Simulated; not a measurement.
**TiS2 (slab): density, localisation and related maps**

Input

```
crystal:
  lattice:
    - [3.3063494837, 0.0, 0.0]
    - [-1.6531747418, 2.8633826467, 0.0]
    - [0.0, 0.0, 23.543410797]
  atoms:
    - { symbol: Ti, position: [0.0, 0.0, 0.2554915539] }
    - { symbol: S, position: [0.3333333333, 0.6666666667, 0.3192547624] }
    - { symbol: S, position: [0.3333333333, 0.6666666667, 0.1911362818] }
    - { symbol: Ti, position: [1.3333333333, 1.6666666667, 0.5130499137] }
    - { symbol: S, position: [1.0, 1.0, 0.5774060799] }
    - { symbol: S, position: [1.0, 1.0, 0.4492888258] }
basis:
  ecutwfc: 420
kpoints:
  mp_grid: { grid: [9, 9, 1] }
hamiltonian:
  xc: pbe
  dispersion: d3bj
scf:
  occupations: { method: gaussian, width: 0.05 }
output:
  forces: true
  eigenvalues: true
  write_density: true
  write_potential: true
  elf: true
  volumetric_format: npy
relax:
  adjacent_minimum: "off"
  f_tol: 0.003
  max_steps: 20
  constraints: [{ site: 2 }, { sites: [0, 1, 3, 4, 5], fix: xy }]
efield:
  axis: 3
  dipole_correction: true
  ramp_width: 0.04
```

Command:

```sh
dft run input.yaml --threads 1 --pin off --max-ram 3072MiB --backend cpu --events-out ev --progress --plain --runs-dir out
```

The fields are those of the relaxed geometry.

Computed without spin polarisation.

These are results of DFT PBE+D3(BJ), scalar-relativistic, plane waves, PAW, not measurements.

In a PAW calculation such maps are meaningful between the atoms, not at the nuclei.

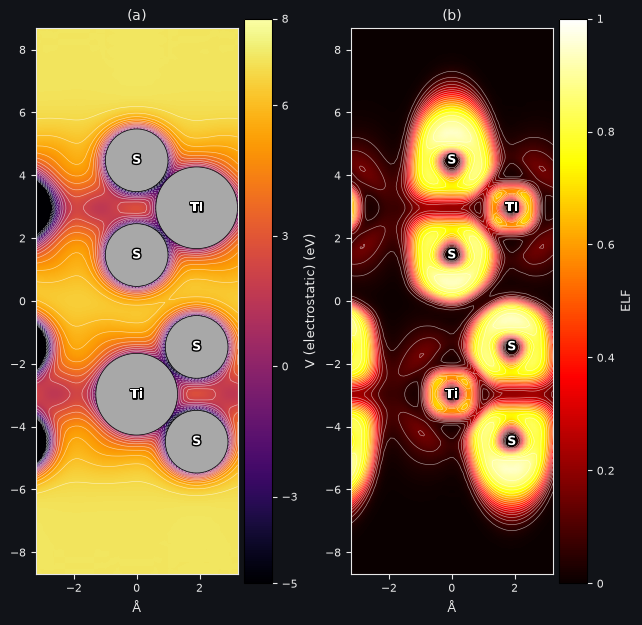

Figure 1. (a) electrostatic potential (local pseudopotential plus Hartree) felt by an electron; (b) electron localisation function on the (110) plane of the calculation cell, a cut from vacuum to vacuum. Grey discs cover the atomic cores in the potential map.

> Describe what can be read from this map.

Atoms in the plane: Ti and S.
Ti–S (2.43 Å): the ELF peaks at about 0.85 in the valence shell of S, 0.8 Å from its nucleus, and is about 0.55 at the midpoint.
The features right at Ti lie inside the PAW spheres, where the map follows smoothed inner orbitals and isn't to be read closely.
Outside the cores the potential energy rises away from the atoms and is highest in the vacuum; its zero is arbitrary.

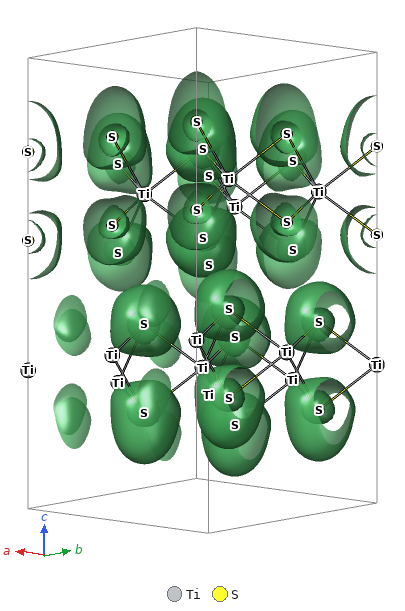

Figure 2. Isosurface of the ELF at 0.7 (green), seen at an oblique angle. Core shells and regions of very low density are left out. Sticks mark near contacts.

> What do the ELF domains correspond to?

The ELF exceeds this value in four regions wrapped around S (the valence shell of each), counted in one cell of 6 atoms. Counts are for one cell; the picture repeats the cell along the surface.

> Does the calculation give a band gap?

It is gapped, with a Kohn–Sham gap of 0.38 eV on the k-point mesh, an upper bound to the gap of this method.

The PBE+D3(BJ) relaxation behind this (6 atoms in its input) took 32 s of wall time on one thread of Intel Xeon 6975P-C (Granite Rapids), with a peak memory of 0.46 GiB. The host was shared, and the program was a development build.
